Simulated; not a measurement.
# I(V) of Hf(0001) / 5.0 Å / 2 layers Mg(0001) / 4.5 Å / Hf(0001), part 2 of 2

Aim: the current through Hf(0001) / 5.0 Å / 2 layers Mg(0001) / 4.5 Å / Hf(0001) against voltage, with the density solved under bias.

unnamed code; plane-wave DFT, PBE, PAW files; density and current solved under bias between two reservoirs (Landauer), atoms on ideal sites; PAW set soft_1.

So far. Step 2 (With a voltage probe of 50 meV): The biased cycles converged, and the potential of a lead differs from one period to the next by at most 84 meV, more than the few hundredths of an eV wanted.

### Step 3. Coherent transport alone

The probe is taken away, which leaves coherent transport: elastic scattering and the film's resonances stay, the loss of phase and energy in the film goes, and states bound in the film are filled by rule, by the side they lie on.

File input.yaml:

```yaml
crystal:
  lattice:
    - [3.1967, 0.0, 0.0]
    - [-1.59835, 2.7684234083, 0.0]
    - [0.0, 0.0, 71.6458932369]
  atoms:
    - { symbol: Hf, position: [0.3333333333, 0.6666666667, 0.0977027389] }
    - { symbol: Hf, position: [0.6666666667, 0.3333333333, 0.132999947] }
    - { symbol: Hf, position: [0.3333333333, 0.6666666667, 0.168297155] }
    - { symbol: Hf, position: [0.6666666667, 0.3333333333, 0.2035943631] }
    - { symbol: Hf, position: [0.3333333333, 0.6666666667, 0.2388915711] }
    - { symbol: Hf, position: [0.6666666667, 0.3333333333, 0.2741887792] }
    - { symbol: Hf, position: [0.3333333333, 0.6666666667, 0.3094859872] }
    - { symbol: Hf, position: [0.6666666667, 0.3333333333, 0.3447831953] }
    - { symbol: Hf, position: [0.3333333333, 0.6666666667, 0.3800804034] }
    - { symbol: Hf, position: [0.6666666667, 0.3333333333, 0.4153776114] }
    - { symbol: Mg, position: [0.3333333333, 0.6666666667, 0.485165282] }
    - { symbol: Mg, position: [0.6666666667, 0.3333333333, 0.521813485] }
    - { symbol: Hf, position: [0.6666666667, 0.3333333333, 0.5846223886] }
    - { symbol: Hf, position: [0.3333333333, 0.6666666667, 0.6199195966] }
    - { symbol: Hf, position: [0.6666666667, 0.3333333333, 0.6552168047] }
    - { symbol: Hf, position: [0.3333333333, 0.6666666667, 0.6905140128] }
    - { symbol: Hf, position: [0.6666666667, 0.3333333333, 0.7258112208] }
    - { symbol: Hf, position: [0.3333333333, 0.6666666667, 0.7611084289] }
    - { symbol: Hf, position: [0.6666666667, 0.3333333333, 0.7964056369] }
    - { symbol: Hf, position: [0.3333333333, 0.6666666667, 0.831702845] }
    - { symbol: Hf, position: [0.6666666667, 0.3333333333, 0.867000053] }
    - { symbol: Hf, position: [0.3333333333, 0.6666666667, 0.9022972611] }
kpoints:
  mp_grid: { grid: [7, 7, 1] }
hamiltonian:
  xc: pbe
  pseudopotentials: { kind: paw, paw: { folder: soft_1 } }
scf:
  occupations: { method: fermi_dirac, width: 0.1 }
  max_iter: 80
output:
  current_voltage:
    leads: [[4, 6], [16, 18]]
    bias: [0.5]
    kmesh: [14, 14]
    de: 0.036
    electrode_ends: [9, 12]
  write_potential: true
  write_density: true
  volumetric_format: npy
```

Command:

```console
$ dft run input.yaml --threads 4 --pin off --max-ram 15360MiB --backend cpu --events-out ev --progress --plain --runs-dir out
```

Numbers of over 12 decimals in the logs are rounded to 6 here.

Log:

```text
[...]
Crystal: 22 atoms, lattice volume = 634.053 Å³
Basis set: ecut = 420 eV, 12587 PW (Γ)
Bands: 324, of which v1, the nominal top of the filled ones, is band 270 counted from 1 (269 counted from 0)
Symmetry: 6 space group operations
[...]
k-points: 8 of 49 (time reversal used)
[...]
SCF iter   1: F=—  HF=-318296.510202 eV  |F-HF|=—  |Δ(HF+E_count)|=         —  Δρ=3.80e-2  dr2=6.78e2  ethr=3.10e-3  ⟨swp⟩=6.6  Hψ=10113  notcnv=0  defer=47
[...]
SCF iter  13: F=-318287.823944 eV  HF=-318287.823944 eV  |F-HF|=1.21e-8  |Δ(HF+E_count)|=   2.32e-8  Δρ=1.30e-6  dr2=2.18e-8  ethr=1.85e-11  ⟨swp⟩=4.9  Hψ=8185  notcnv=0
SCF 1 converged in 13 iterations: F = -318287.823944 eV  dr2 = 2.18e-8
[...]
bias +0 V, iteration  1: dr2 1.80e-1 eV, mean Fermi level 12.3361 eV
bias +0 V, iteration  2: dr2 6.15e-3 eV, mean Fermi level 12.3371 eV
bias +0 V, iteration  3: dr2 7.65e-4 eV, mean Fermi level 12.3370 eV
bias +0 V, iteration  4: dr2 4.36e-5 eV, mean Fermi level 12.3374 eV
bias +0 V, iteration  5: dr2 9.64e-6 eV, mean Fermi level 12.3374 eV
bias +0 V, iteration  6: dr2 1.38e-6 eV, mean Fermi level 12.3375 eV
bias +0 V, iteration  7: dr2 2.84e-7 eV, mean Fermi level 12.3376 eV
bias +0 V, iteration  8: dr2 2.15e-8 eV, mean Fermi level 12.3376 eV
bias +0.5 V, iteration  1: dr2 4.84e2 eV, mean Fermi level 12.3171 eV
bias +0.5 V, iteration  2: dr2 4.75e1 eV, mean Fermi level 12.3457 eV
bias +0.5 V, iteration  3: dr2 7.74e0 eV, mean Fermi level 12.3438 eV
bias +0.5 V, iteration  4: dr2 4.84e-2 eV, mean Fermi level 12.3460 eV
bias +0.5 V, iteration  5: dr2 6.00e-3 eV, mean Fermi level 12.3457 eV
bias +0.5 V, iteration  6: dr2 9.95e-4 eV, mean Fermi level 12.3458 eV
bias +0.5 V, iteration  7: dr2 9.38e-5 eV, mean Fermi level 12.3459 eV
bias +0.5 V, iteration  8: dr2 2.21e-5 eV, mean Fermi level 12.3459 eV
bias +0.5 V, iteration  9: dr2 3.36e-6 eV, mean Fermi level 12.3459 eV
bias +0.5 V, iteration 10: dr2 6.46e-7 eV, mean Fermi level 12.3459 eV
bias +0.5 V, iteration 11: dr2 5.26e-8 eV, mean Fermi level 12.3459 eV
transmission: 112 of 1080 steps passed
transmission: 218 of 1080 steps passed
[...]
transmission: 1080 of 1080 steps passed
[...]
SCF converged after 13 iterations
Free energy (F): -318287.823944 eV
[...]
Internal energy: -318287.088243 eV  (E = F + TS)
E sigma→0 (E₀):  -318287.456094 eV
Entropy (-TS):   -0.735701 eV (-33.441 meV/atom)
Fermi energy:    12.342723 eV
[...]
--- Band table (eV; the first three rows and the last of 8) ---
  k-point 0: bands = [... 266 lower, 13.2816, 13.2890, 13.3203, 13.3203, 13.3205, 13.3205, 13.3291, 13.3291, ... 50 higher]
  k-point 1: bands = [... 266 lower, 12.6024, 12.6039, 12.6953, 12.7582, 12.7802, 12.8018, 12.9105, 12.9269, ... 50 higher]
  k-point 2: bands = [... 266 lower, 11.8290, 11.8313, 12.1417, 12.2409, 12.2453, 12.2596, 12.7051, 12.7211, ... 50 higher]
  k-point 7: bands = [... 266 lower, 11.5262, 12.0017, 12.0030, 12.0657, 12.0693, 12.1894, 12.1932, 12.2788, ... 50 higher]
--- Current–voltage curve ---
[...]
electrodes : end at 29.76 and 41.89 Å
  density    : 387 bands, filled at a thermal energy of 1.000e-1 eV; current at 300 K
[...]
At 0 V the conductance is 6.5605e-6 S, 7.4132e13 S/m².
```

It took 14 min on 4 threads of Arm Neoverse V1, shared host; peak memory 5.2 GiB; 52 min of CPU time.

Numbers from this step:

```
conductance at 0 V                        : 7.41e13 S/m²
conductance at 0 V per cell               : 0.08467 G₀
current at 0.5 V                          : 1.35e-6 A
voltage drop at 0.5 V                     : 0.4469 V
I/V at the lowest positive bias, per cell : 0.03476 G₀
```

Cell area 8.850 Å². Current through one cell, I against bias:

| bias (V) | current through one cell, I (μA) |
| --- | --- |
| 0.000 | 0 |
| 0.500 | 1.35 |

Curves for up to five of the biases; the window between the two Fermi levels is ±V/2. The transmission per spin, zone mean by energy, zero at the mean Fermi level; read off at these points:

| energy (eV) | 0 V | 0.5 V |
| --- | --- | --- |
| -0.540 | - | 0.0141 |
| -0.432 | - | 0.0202 |
| -0.288 | 0.0960 | 0.0207 |
| -0.180 | 0.0967 | 0.0224 |
| -0.072 | 0.0709 | 0.0286 |
| 0.000 | 0.0802 | 0.0356 |
| 0.036 | 0.0914 | 0.0710 |
| 0.072 | 0.0885 | 0.0726 |
| 0.180 | 0.0526 | 0.0295 |
| 0.252 | 0.0578 | 0.00555 |
| 0.288 | 0.0433 | 0.00318 |
| 0.432 | - | 0.0194 |
| 0.540 | - | 0.0483 |

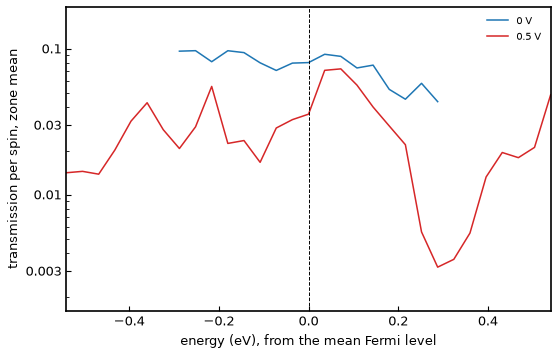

Transmission per spin, zone mean, plotted against energy.

Table of open channels of the leads at 0 V, zone mean by energy, zero at the Fermi level:

| energy (eV) | channels left | channels right |
| --- | --- | --- |
| -0.288 | 0.429 | 0.429 |
| -0.252 | 0.429 | 0.429 |
| -0.216 | 0.429 | 0.429 |
| -0.180 | 0.735 | 0.735 |
| -0.144 | 0.704 | 0.704 |
| -0.108 | 0.673 | 0.673 |
| -0.072 | 0.673 | 0.673 |
| -0.036 | 0.643 | 0.643 |
| 0.000 | 0.653 | 0.653 |
| 0.036 | 0.592 | 0.592 |
| 0.072 | 0.653 | 0.653 |
| 0.108 | 0.622 | 0.622 |
| 0.144 | 0.745 | 0.745 |
| 0.180 | 0.740 | 0.740 |
| 0.216 | 1.02 | 1.02 |
| 0.252 | 1.02 | 1.02 |
| 0.288 | 0.990 | 0.990 |

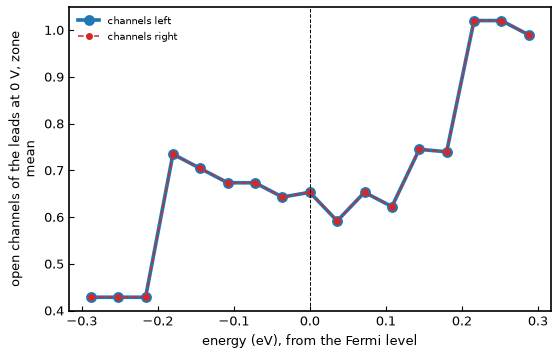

Open channels of the leads at 0 V, zone mean against energy.

The Hartree potential energy less that at 0 V, planar mean, 0.5 V oscillates, so the rows of the table below give means over windows of 10 Å about each position, cut where the curve ends. Its maxima inside the range that stand out by 2 % of the span (Å: eV): 5.7: 0.266, 24.7: 0.237, 30.1: 0.244, 35.9: -0.0391, 44.4: -0.184, 47.1: -0.209. Its minima: 23.5: 0.215, 28.7: 0.195, 34.4: -0.0939, 41.1: -0.217, 45.9: -0.220, 66.0: -0.251.

Hartree potential energy less that at 0 V, planar mean, 0.5 V against z; means over each step:

| z (Å) | Hartree potential energy less that at 0 V, planar mean, 0.5 V (eV) |
| --- | --- |
| 0 | 0.139 |
| 10 | 0.258 |
| 20 | 0.240 |
| 30 | 0.137 |
| 40 | -0.140 |
| 50 | -0.219 |
| 60 | -0.241 |
| 70 | -0.163 |

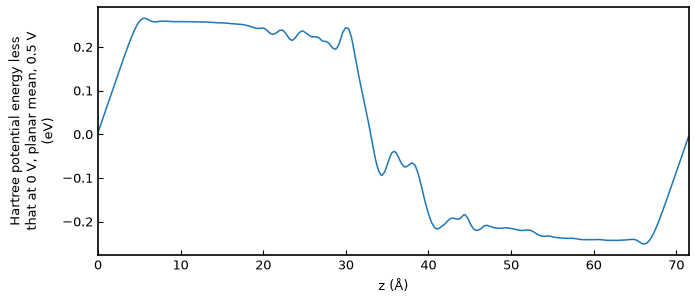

Hartree potential energy less that at 0 V, planar mean, 0.5 V against z.

The conductance at 0 V is 7.4e13 S/m², 0.76 % over the 7.4e13 S/m² of the last finished run.

### Step 4. Results

| Property | Result |
| --- | --- |
| conductance at 0 V, with the probe | 7.4e13 S/m² |
| current density at 0.5 V, with the probe | 1.91e13 A/m² |
| voltage drop at 0.5 V, with the probe | 0.444 V |

In words: With the voltage probe the junction passes 1.9e13 A/m² at 0.5 V and has a conductance of 7.4e13 S/m² at 0 V. With 0.084 G0 per surface cell the junction lies between tunnelling and contact. 88.8 % of the bias falls between the cuts in the two leads at 0.5 V, the rest at the reservoirs. The conductance at 0 V is 1.9 times I/V at 0.5 V: with the probe the transmission lists the coherent part alone, so this isn't traced here. The leads' potential fails to repeat by up to 84 meV, more than the few hundredths of an eV wanted. On every other k-point the current with the probe differs by up to 12 % (at 0.5 V), so the mesh isn't converged. On every other k-point the current without the probe differs by up to 31 % (at 0.5 V), so the mesh isn't converged. With the voltage probe the current at 0.5 V is 1.26 times that of coherent transport alone, a difference no larger than the currents' own change on the half mesh. Spin-orbit coupling is left out, which matters for Hf. Mg(0001) is compressed by 0.39 % in plane to fit Hf(0001), at its own atomic volume.

[Logs are printed without paths, hosts, clocks, repeated set-up lines and the standing remarks that a program may print on its own settings, such as how far it seeks lower states.]

[Hosts, paths, dates, database ids (printed as entryN), source tags and the programs' standing remarks are cut or masked in the printed files.]
